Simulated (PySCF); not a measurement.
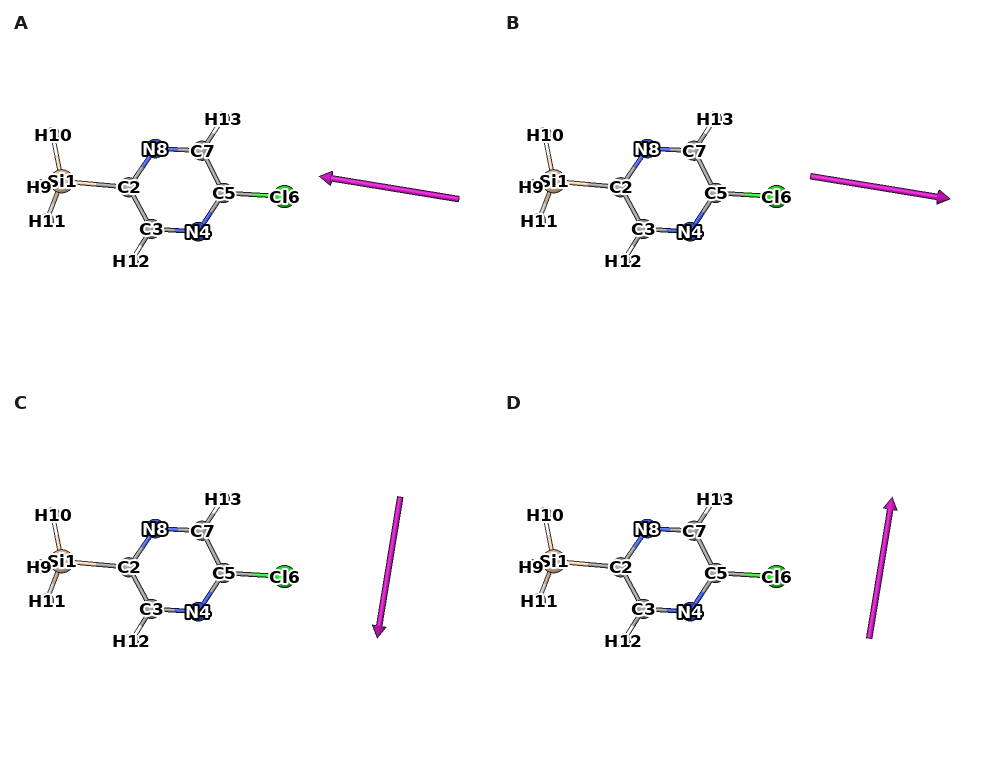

The same molecule four times, each with an arrow. The geometry was computed by an optimisation with GFN2-xTB. No frequency run is at hand to confirm it as a minimum. Properties computed with B3LYP/pcJ-1, gas phase (PySCF 2.14.0).

Question: Which arrow points along the dipole moment, from the negative to the positive end?

Answer: A. The dipole moment is 1.45 D; it points from the side of Cl6 to the side of H10 (the outermost atoms at the two ends).

The geometry is semi-empirical. Around Si such bond lengths and angles can be off by a tenth of an ångström or more and by several degrees, and values that hang on the shape move with them.

The B3LYP/pcJ-1 indirect spin-spin coupling run behind this (13 atoms in its input) took 2.8 min on one thread of Intel Xeon at 2.5 GHz, with a peak memory of 1.1 GiB. The host was shared with other jobs, which can slow a run.
